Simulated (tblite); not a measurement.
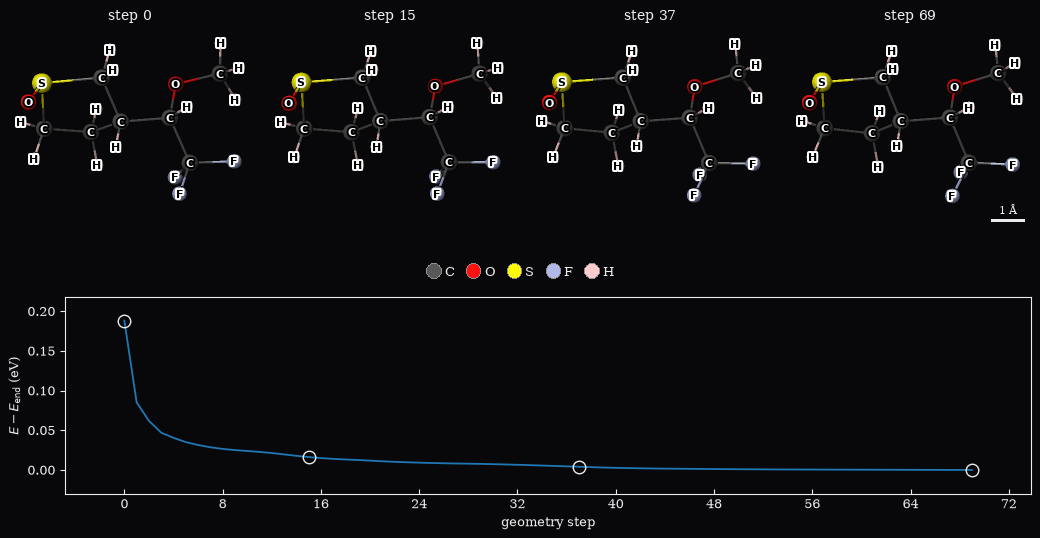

Frames of a relaxation of C₇H₁₁F₃O₂S, marked on the history of the run. A ball-and-stick model, seen at a tilt.

Theory: GFN2-xTB geometry optimisation, gas phase in tblite. 

### What happens along the run?

The energy falls by 0.188 eV in 69 geometry steps. An F atom moves most after the best rigid fit: 0.31 Å. Largest moves by element: F 0.31 Å, H 0.20 Å, O 0.08 Å, C 0.06 Å, S 0.04 Å. Some distances before and after: O–S 1.503 → 1.462 Å, C–O 1.436 → 1.398 Å, C–S 1.832 → 1.866 Å, C–C 1.538 → 1.519 Å. Among the angles between lasting bonds that change: O–C–H 107.4° → 110.9°, O–C–H 108.8° → 105.6°, C–C–H 111.6° → 108.5°. The run took 0.79 s on 2 threads of AMD EPYC 7B13, on a shared host. From step 0 to 15: an H atom moves most (0.10 Å), energy −0.172 eV. From step 15 to 37: an F atom moves most (0.14 Å), energy −0.012 eV. From step 37 to 69: an F atom moves most (0.10 Å), energy −0.004 eV.
